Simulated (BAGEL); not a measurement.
# HF/STO-3G (density fitting with qzvpp-jkfit) run of C2H2F2O (SMILES O=CC(F)F)

Aim: the electronic atomisation energy of C2H2F2O at HF/STO-3G (density fitting with qzvpp-jkfit), from 5 runs. 

The results are computed with BAGEL 1.2.2.

16 further runs of the same task are left out: 16 set aside as unsound or not needed.

### 1 Starting point

The species is C2H2F2O (7 atoms), meant as a singlet with charge 0. SMILES: `O=CC(F)F`. The coordinates come from a GFN2-xTB relaxation. This is one conformer, not always the lowest.

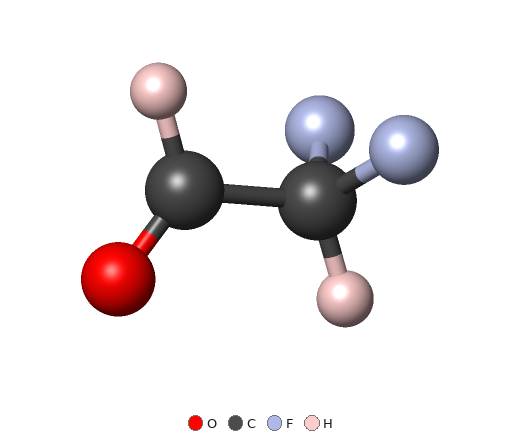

Viewed from a chosen angle; oxygen red, carbon dark grey, fluorine light blue, hydrogen pink.

### 2 A single-point energy at HF/STO-3G (density fitting with qzvpp-jkfit)

File calc.json:

```json
{ "bagel": [

{
  "title": "molecule",
  "basis": "sto-3g",
  "df_basis": "qzvpp-jkfit",
  "angstrom": true,
  "geometry": [
    { "atom": "O", "xyz": [   -1.298000,    1.002240,    0.935460 ] },
    { "atom": "C", "xyz": [   -0.279560,    0.409670,    0.769870 ] },
    { "atom": "C", "xyz": [    0.114540,   -0.251320,   -0.562250 ] },
    { "atom": "F", "xyz": [    0.316750,   -1.572770,   -0.356070 ] },
    { "atom": "F", "xyz": [    1.293430,    0.263870,   -0.979390 ] },
    { "atom": "H", "xyz": [    0.487740,    0.270980,    1.549300 ] },
    { "atom": "H", "xyz": [   -0.634900,   -0.122670,   -1.356910 ] }
  ]
},
{
  "title": "hf"
},
{
  "title": "print",
  "file": "orbitals.molden",
  "orbitals": true
}

]}
```

On the command line:

```sh
$ BAGEL_NUM_THREADS=1 BAGEL calc.json > calc.out
```

Log:

```text
* using 1 threads per process

  ===============================================================
  ===============================================================

  *** Geometry ***

  { "atom" : "O", "xyz" : [     -2.452865,      1.893959,      1.767763 ] },
  { "atom" : "C", "xyz" : [     -0.528292,      0.774164,      1.454843 ] },
  { "atom" : "C", "xyz" : [      0.216449,     -0.474926,     -1.062499 ] },
  { "atom" : "F", "xyz" : [      0.598571,     -2.972105,     -0.672875 ] },
  { "atom" : "F", "xyz" : [      2.444228,      0.498642,     -1.850779 ] },
  { "atom" : "H", "xyz" : [      0.921695,      0.512078,      2.927753 ] },
  { "atom" : "H", "xyz" : [     -1.199787,     -0.231813,     -2.564188 ] },

  Number of auxiliary basis functions:      417

  Since a DF basis is specified, we compute 2- and 3-index integrals:
    o Being stored without compression. Storage requirement is 0.002 GB

  Number of basis functions:       27
  Number of electrons      :       40

    * METHOD: MOLECULE                             0.09

  *** RHF ***

  === Nuclear Repulsion ===
   174.4159773395

      * DIIS with orbital gradients will be used.

  === RHF iteration (sto-3g) ===
      0       -345.59749637          0.03422195           0.01
      1       -345.77024087          0.02021421           0.01
      2       -345.84014974          0.00301761           0.01
      3       -345.84307812          0.00106686           0.01
      4       -345.84367688          0.00026465           0.01
      5       -345.84371332          0.00006667           0.01
      6       -345.84371566          0.00001344           0.01
      7       -345.84371575          0.00000281           0.01
      8       -345.84371575          0.00000142           0.01
      9       -345.84371575          0.00000022           0.01
     10       -345.84371575          0.00000005           0.01
     11       -345.84371575          0.00000002           0.01
     12       -345.84371575          0.00000001           0.01
    * SCF iteration converged.

    * Permanent dipole moment:
           (   -0.060471,     0.026566,    -0.008767) a.u.

    * METHOD: HF                                   0.15

    * METHOD: PRINT                                0.00

  ===============================================================
```

It took 0.6 s on 1 thread of Intel Xeon 6975P-C (Granite Rapids), shared host; peak memory 0.078 GiB.

### 3 The C atom

File job.json:

```json
{ "bagel": [

{
  "title": "molecule",
  "basis": "sto-3g",
  "df_basis": "qzvpp-jkfit",
  "angstrom": "true",
  "geometry": [
    { "atom": "C", "xyz": [    0.000000,    0.000000,    0.000000 ] }
  ]
},
{
  "title": "uhf",
  "nopen": 2
},
{
  "title": "print",
  "file": "orbitals.molden",
  "orbitals": "true"
}

]}
```

Run the same way, it converges to -37.19852 Eh (log not shown).

### 4 The F atom, same level

File calc.json:

```json
{ "bagel": [

{
  "title": "molecule",
  "basis": "sto-3g",
  "df_basis": "qzvpp-jkfit",
  "angstrom": "true",
  "geometry": [
    { "atom": "F", "xyz": [    0.000000,    0.000000,    0.000000 ] }
  ]
},
{ "title": "uhf", "nopen": 1 },
{ "title": "print", "file": "orbitals.molden", "orbitals": "true" }

]}
```

Run the same way, it converges to -97.98659 Eh (log not shown).

### 5 The H atom, same level

File input.json:

```json
{ "bagel": [

{
  "title": "molecule",
  "basis": "sto-3g",
  "df_basis": "qzvpp-jkfit",
  "angstrom": "true",
  "geometry": [
    { "atom": "H", "xyz": [       0.000000,       0.000000,       0.000000 ] }
  ]
},

{
  "title": "uhf",
  "nopen": 1
},

{
  "title": "print",
  "file": "orbitals.molden",
  "orbitals": "true"
}

]}
```

On the command line:

```sh
$ BAGEL_NUM_THREADS=1 BAGEL input.json > input.out
```

Log:

```text
* using 1 threads per process

  ===============================================================
  ===============================================================

  *** Geometry ***

  { "atom" : "H", "xyz" : [      0.000000,      0.000000,      0.000000 ] },

  Number of auxiliary basis functions:       18

  Since a DF basis is specified, we compute 2- and 3-index integrals:
    o Being stored without compression. Storage requirement is 0.000 GB

  Number of basis functions:        1
  Number of electrons      :        1

    * METHOD: MOLECULE                             0.01

  *** Open-shell HF ***

  === Nuclear Repulsion ===
     0.0000000000

      * DIIS with orbital gradients will be used.

  === UHF iteration (sto-3g) ===
      0         -0.46658185          0.00000000           0.00
    * SCF iteration converged.

    * S^2 (UHF) is 0.7500

    * Permanent dipole moment:
           (    0.000000,     0.000000,     0.000000) a.u.

    * METHOD: UHF                                  0.01

    * METHOD: PRINT                                0.00

  ===============================================================
```

Run time: 0.34 s. Hardware: 1 thread of Intel Xeon 6975P-C (Granite Rapids), shared host; peak memory 0.078 GiB.

### 6 The O atom, same level

File hf.json:

```json
{ "bagel": [

{
  "title": "molecule",
  "basis": "sto-3g",
  "df_basis": "qzvpp-jkfit",
  "angstrom": true,
  "geometry": [
    { "atom": "O", "xyz": [    0.000000,    0.000000,    0.000000 ] }
  ]
},
{
  "title": "uhf",
  "nopen": 2
},
{
  "title": "print",
  "file": "orbitals.molden",
  "orbitals": true
}

]}
```

Run the same way, it converges to -73.80422 Eh (log not shown).

### 7 Outcome

Level: HF/STO-3G (density fitting with qzvpp-jkfit).

```
                     quantity          value
       molecule: total energy  -345.84372 Eh
      molecule: dipole moment         0.17 D
        molecule: HOMO energy       -9.39 eV
        molecule: LUMO energy        7.04 eV
      molecule: HOMO–LUMO gap       16.43 eV
         C atom: total energy   -37.19852 Eh
        C atom: dipole moment         0.00 D
                 C atom: ⟨S²⟩          2.000
         F atom: total energy   -97.98659 Eh
        F atom: dipole moment         0.00 D
                 F atom: ⟨S²⟩          0.750
         H atom: total energy    -0.46658 Eh
        H atom: dipole moment         0.00 D
                 H atom: ⟨S²⟩          0.750
         O atom: total energy   -73.80422 Eh
        O atom: dipole moment         0.00 D
                 O atom: ⟨S²⟩          2.000
electronic atomisation energy      20.031 eV
```

Taking the molecule apart into free atoms costs 20.03 eV (1933 kJ/mol), before zero-point energy and without spin-orbit coupling. Hartree–Fock lacks the correlation of the bonding pairs, which as a rule makes this value much too low; in minimal bases other errors can mask that. In a minimal basis such a difference can be off by several eV, whatever the method.
